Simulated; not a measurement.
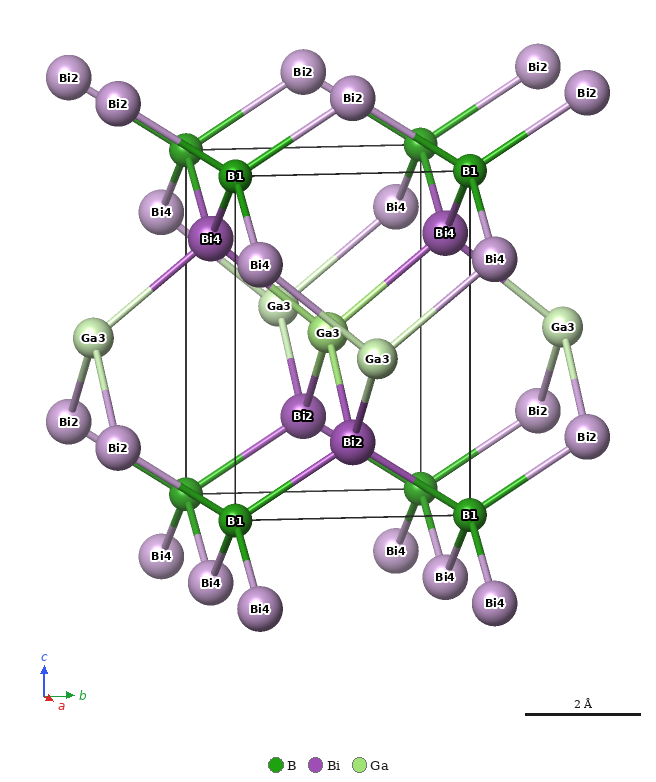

Figure 1. The structure (ball-and-stick view of the cell of the calculation, seen slightly off an axis; neighbours outside the cell are drawn fainter; atoms are numbered from 1 in the order of the input). An atom can appear more than once, as a periodic image. Near neighbours in the periodic cell (some may lie outside the picture): B has 4 Bi at 2.47 Å; Bi has 2 B at 2.47 Å and 2 Ga at 2.69 Å; Ga has 4 Bi at 2.69 Å.

**Run report: GaBi$_{2}$B, single-point calculation**

GaBi$_{2}$B (P-4m2, 4 atoms in the cell), computed with DFT, PBEsol, dispersion d4, plane waves, PAW, no spin polarisation.

The structure was built on a prototype by a generator; it need not be a known phase. The geometry comes from this level: r2SCAN. It belongs to a series of runs on one base structure; here: hamiltonian.dispersion = d4. Figures and captions count atoms from 1; the log counts them from 0 in places.

## Input
```yaml
crystal:
  lattice:
    - [4.1697656255, 0.0, 0.0]
    - [0.0, 4.1697656255, 0.0]
    - [0.0, 0.0, 6.0237586495]
  atoms:
    - { symbol: B, position: [0.0, 0.0, 0.0] }
    - { symbol: Bi, position: [0.0, 0.5, 0.2188854093] }
    - { symbol: Ga, position: [0.5, 0.5, 0.5] }
    - { symbol: Bi, position: [0.5, 0.0, 0.7811145907] }
kpoints:
  mp_grid: { grid: [4, 4, 4] }
hamiltonian:
  xc: pbesol
  dispersion: d4
scf:
  occupations: { method: fermi_dirac, width: 0.02 }
  n_extra_bands: 5
output:
  forces: true
  stress: true
  eigenvalues: true
```

Run as:
```bash
dft run input.yaml --threads 4 --pin off --max-ram 3686MiB --backend cpu --events-out ev --progress --plain --runs-dir out
```

## The program's output
```
scf.n_extra_bands = 5 over 23 filled bands (N_el = 46.0): the run solves 28 bands
Engine: dft, aarch64-unknown-linux-gnu
Pseudopotentials: kind: paw
Pseudopotential: B, paw, valence charge 3, recommended cutoff 420 eV (normal), B.paw
Pseudopotential: Bi, paw, valence charge 15, recommended cutoff 420 eV (normal), Bi.paw
Pseudopotential: Ga, paw, valence charge 13, recommended cutoff 420 eV (normal), Ga.paw
Functional definition: PBEsol
  exchange = pbesol_x
  correlation = pbesol_c
Crystal: 4 atoms, lattice volume = 104.735 Å³
Basis set: ecut = 420 eV, 2013 PW (Γ), exchange–correlation on 60×60×90 points (8 copies of the dense FFT grid, shifted against one another)
Bands: 28, of which v1, the nominal top of the filled ones, is band 23 counted from 1 (22 counted from 0)
Symmetry: 8 space group operations
Space group: P-4m2 (ITA 115), of the structure as read, at distance tolerance 4.7e-5 Å
k-points: 18 of 64 (time reversal used)
Non-local potential: B, projectors of the file, l = 0: 2, l = 1: 2, l = 2: 1
Non-local potential: Bi, projectors of the file, l = 0: 2, l = 1: 2, l = 2: 2, l = 3: 2
Non-local potential: Ga, projectors of the file, l = 0: 2, l = 1: 2, l = 2: 3, l = 3: 1
PAW form: soft (Blöchl's): semilocal exchange-correlation on the pseudo side does not see the compensation charge
PAW frozen core: B, regenerated for the run's functional, and the local potential with it (the file was generated under x = pbe(κ = 0.804, μ = 0.2195149727645171), c = pbe(β = 0.06672455060314922))
PAW frozen core: Bi, regenerated for the run's functional, and the local potential with it (the file was generated under x = pbe(κ = 0.804, μ = 0.2195149727645171), c = pbe(β = 0.06672455060314922))
PAW frozen core: Ga, regenerated for the run's functional, and the local potential with it (the file was generated under x = pbe(κ = 0.804, μ = 0.2195149727645171), c = pbe(β = 0.06672455060314922))
PAW one-centre angular grid: B, 110 points (default); XC on 64 Gauss nodes
PAW one-centre angular grid: Bi, 590 points (default); XC on 64 Gauss nodes
PAW one-centre angular grid: Ga, 590 points (default); XC on 64 Gauss nodes
Initial density: superposition of atomic densities (neutral atoms: chi_scale 0, normalization atom), corrected by the library's trained network
Initial wavefunctions: pseudopotential atomic-orbital guess
Functional: x = pbesol(κ = 0.804, μ = 0.12345679012345678), c = pbesol(β = 0.046)
SCF iter   1: F=—  HF=-28378.494071 eV  |F-HF|=—  |Δ(HF+E_count)|=         —  Δρ=5.57e-3  dr2=8.02e-2  ethr=1.77e-3  ⟨swp⟩=6.8  Hψ=2396  notcnv=0
preconditioner: auto → LDOS  [metal: Δε(μ)=0.012 eV  Ē_g=17.761 eV  σ=0.020 eV  W_gap=0.15  n_scr=28 (ndim 8)  ℏωp=24.6 eV  f_vac=0.043  D(μ)=2.56/eV (n_scr^D=16)  β→1.0]
SCF iter   2: F=—  HF=-28378.479469 eV  |F-HF|=—  |Δ(HF+E_count)|=   1.46e-2  Δρ=2.20e-3  dr2=4.65e-3  ethr=1.74e-4  ⟨swp⟩=2.7  Hψ=969  notcnv=0  defer=14
SCF iter   3: F=—  HF=-28378.478747 eV  |F-HF|=—  |Δ(HF+E_count)|=   7.22e-4  Δρ=1.56e-3  dr2=1.29e-3  ethr=1.01e-5  ⟨swp⟩=2.0  Hψ=800  notcnv=0  defer=14
SCF iter   4: F=—  HF=-28378.477449 eV  |F-HF|=—  |Δ(HF+E_count)|=   1.30e-3  Δρ=2.86e-4  dr2=1.64e-4  ethr=2.80e-6  ⟨swp⟩=2.0  Hψ=797  notcnv=0  defer=14
SCF iter   5: F=—  HF=-28378.477421 eV  |F-HF|=—  |Δ(HF+E_count)|=   2.81e-5  Δρ=1.09e-4  dr2=3.25e-5  ethr=3.56e-7  ⟨swp⟩=2.8  Hψ=888  notcnv=0  defer=14
SCF iter   6: F=—  HF=-28378.477413 eV  |F-HF|=—  |Δ(HF+E_count)|=   7.63e-6  Δρ=4.31e-5  dr2=3.27e-6  ethr=7.07e-8  ⟨swp⟩=2.9  Hψ=867  notcnv=0  defer=14
SCF iter   7: F=—  HF=-28378.477412 eV  |F-HF|=—  |Δ(HF+E_count)|=   1.10e-6  Δρ=8.78e-6  dr2=1.51e-7  ethr=7.10e-9  ⟨swp⟩=2.1  Hψ=903  notcnv=0  defer=14
SCF iter   8: F=-28378.477412 eV  HF=-28378.477412 eV  |F-HF|=6.95e-10  |Δ(HF+E_count)|=   8.29e-9  Δρ=2.43e-6  dr2=6.13e-9  ethr=2.17e-10  ⟨swp⟩=9.2  Hψ=2372  notcnv=0
SCF 1 converged in 8 iterations: F = -28378.477412 eV  dr2 = 6.13e-9
  greatest PAW one-centre occupation: 0.994 electrons in one spin orbital (limit 2), on the Ga atom at site 2 (counted from 0), in its partial waves of l = 2
SCF converged after 8 iterations
Free energy (F): -28378.477412 eV
Harris-Foulkes:  -28378.477412 eV  (|F-HF|=6.95e-10)
Internal energy: -28378.474017 eV  (E = F + TS)
E sigma→0 (E₀):  -28378.475714 eV
Entropy (-TS):   -0.003395 eV (-0.849 meV/atom)
Fermi energy:    8.729387 eV
--- Per-component energies (eV) ---
  E_band       = -293.303295
  E_kinetic    = 764.802203
  E_local      = -5470.460129  (includes V_loc(G=0)·N_el)
  E_nonlocal   = 1559.112602
  E_hartree    = 2110.092109
  E_xc         = -397.161165
  E_vxc        = -379.802567  (∫ρ·V_xc dr)
  E_paw        = -23044.007996  (= ΣΔE_a)
  E_vpaw       = -987.134902  (= ΣTr[D̂ρ^β])
  E_aug_tail   = -0.001089  (compensation charges beyond the density's cutoff)
  E_ewald      = -3900.991262
  E_disp       = -0.916484  (pairwise vdW)
  E_core_change = 1.057193  (= ΣΔE_core)
  E_smearing   = -0.003395  (= −TS)
  E_closure    = -0.000000  (closes the sum)
  Σ components = -28378.477412   (vs F -28378.477412, Δ=0.00e0)
--- Forces (eV/Å), atoms counted from 1 ---
  atom   1  B     -0.00000000     0.00000000     0.00000000
  atom   2  Bi     0.00000000     0.00000000    -0.18100595
  atom   3  Ga    -0.00000000     0.00000000     0.00000000
  atom   4  Bi     0.00000000     0.00000000     0.18100595
  max |Σ_I F_I| component: 6.25e-17 eV/Å
--- Stress (GPa, compression-positive) ---
       -1.577892       0.000000      -0.000000
        0.000000      -1.577892       0.000000
       -0.000000       0.000000      -2.039682
  P = ⅓ Tr σ = -1.7318 GPa (-17.318 kbar)
--- Band table (eV; the first three rows and the last of 18) ---
  k-point 0: bands = ["-14.0712", "-14.0689", "-14.0689", "-14.0479", "-14.0338", "-14.0236", "-14.0236", "-14.0168", "-13.9991", "-13.9792", "-6.3892", "-6.3397", "-6.3397", "-6.3195", "-6.3099", "-4.3201", "-2.0923", "1.5606", "5.7847", "5.7847", "7.6602", "8.7310", "9.0815", "9.0815", "9.4210", "9.7707", "11.3548", "11.3548"]
  k-point 1: bands = ["-14.0690", "-14.0665", "-14.0665", "-14.0498", "-14.0335", "-14.0261", "-14.0261", "-14.0171", "-13.9976", "-13.9807", "-6.3924", "-6.3401", "-6.3401", "-6.3182", "-6.3099", "-4.1224", "-2.5889", "2.3722", "5.9776", "5.9776", "6.0769", "8.3474", "8.3474", "9.3293", "9.6681", "10.5085", "11.2507", "12.3364"]
  k-point 2: bands = ["-14.0661", "-14.0636", "-14.0636", "-14.0525", "-14.0332", "-14.0290", "-14.0290", "-14.0173", "-13.9957", "-13.9826", "-6.3954", "-6.3405", "-6.3405", "-6.3170", "-6.3099", "-3.7379", "-3.2081", "3.9963", "4.1818", "6.2619", "6.2619", "7.7110", "7.7110", "9.4831", "9.6811", "11.0928", "11.5218", "13.5069"]
  k-point 17: bands = ["-14.0749", "-14.0689", "-14.0551", "-14.0196", "-14.0147", "-14.0147", "-14.0105", "-14.0105", "-13.9996", "-13.9996", "-6.3934", "-6.3934", "-6.3222", "-6.3196", "-6.3184", "-2.0551", "-2.0551", "1.4439", "2.2239", "4.8287", "5.1249", "5.3097", "5.3097", "11.8193", "11.8193", "12.3598", "12.4315", "12.9455"]
```

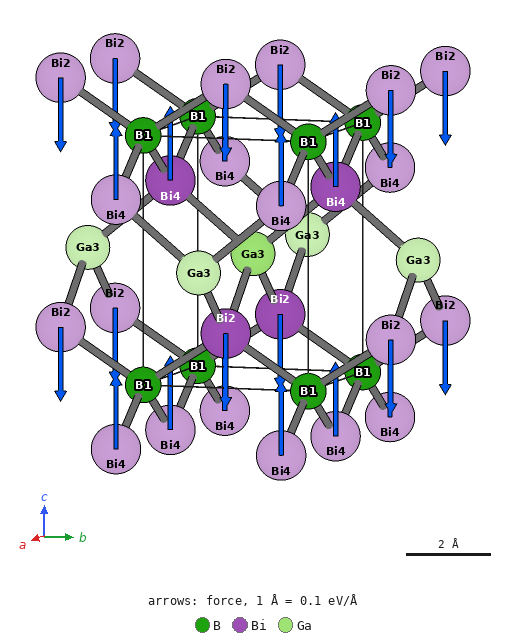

Figure 2. Forces on the atoms as blue arrows (ball-and-stick view of the cell of the calculation, seen slightly off an axis; neighbours outside the cell are drawn fainter; atoms are numbered from 1 in the order of the input). The largest act on Bi2, Bi4 (0.18 eV/Å). The geometry is not a stationary point of this energy.

## Key numbers

```json
{"quantity": "outcome", "value": "converged"}
{"quantity": "space group (tolerance 0.01 Å)", "value": "P-4m2 (115)"}
{"quantity": "electrons treated", "value": "46"}
{"quantity": "free energy", "value": "−28378.4774 eV"}
{"quantity": "Fermi energy", "value": "8.729 eV"}
{"quantity": "band gap", "value": "none (metallic)"}
{"quantity": "pressure", "value": "−1.73 GPa"}
{"quantity": "largest force (length of the vector)", "value": "0.181 eV/Å"}
{"quantity": "hardware", "value": "4 threads of Arm Neoverse V1, 112 GiB of memory available, shared host"}
{"quantity": "wall time", "value": "2.7 s (CPU time 9.1 s)"}
{"quantity": "peak memory", "value": "0.37 GiB"}
```

## Remarks

Settings chosen away from the usual ones: hamiltonian.dispersion = d4. Spin–orbit coupling is left out, which matters for Bi.
